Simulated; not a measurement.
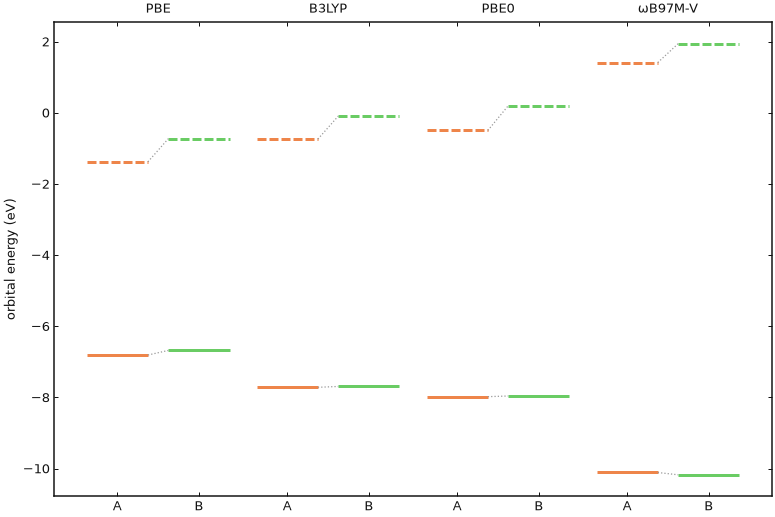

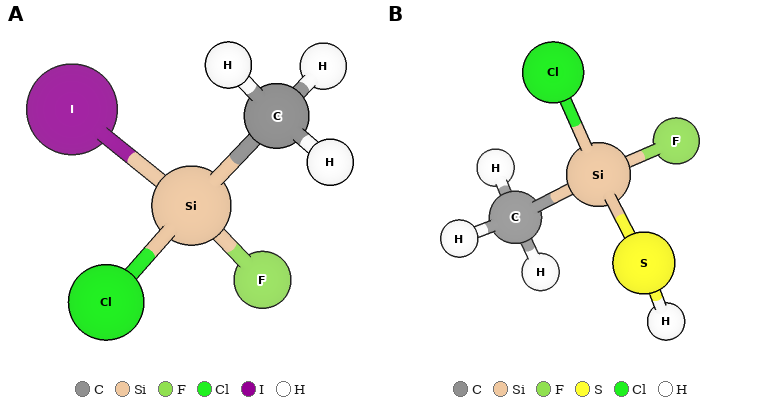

One change: A, CH₃ClFISi (SMILES C[Si@@](F)(Cl)I), becomes B, CH₄ClFSSi (SMILES C[Si@](F)(S)Cl). I on Si is replaced by SH. HOMO (solid) and LUMO (dashed) computed in def2-TZVPP at PBE0-D4/def2-TZVP geometries, both minima by their frequencies, gas phase. Empty levels above zero depend strongly on the basis.

Q: What does the change do to HOMO and LUMO?

A: PBE: the HOMO rises by 0.13 eV, the LUMO rises by 0.65 eV, and the separation goes from 5.43 to 5.95 eV. B3LYP: the HOMO rises by 0.02 eV, the LUMO rises by 0.65 eV, and the separation goes from 6.98 to 7.60 eV. PBE0: the HOMO rises by 0.02 eV, the LUMO rises by 0.70 eV, and the separation goes from 7.48 to 8.16 eV. ωB97M-V: the HOMO falls by 0.07 eV, the LUMO rises by 0.53 eV, and the separation goes from 11.52 to 12.12 eV.

Q: Do the functionals agree on the effect?

A: Not on every direction; the HOMO shift lies between −0.07 and 0.13 eV and the LUMO shift between 0.53 and 0.70 eV, while the separations themselves differ by up to 6.2 eV between functionals.

Note: core potentials past krypton; spin-orbit coupling is left out, and with I it can shift these values.
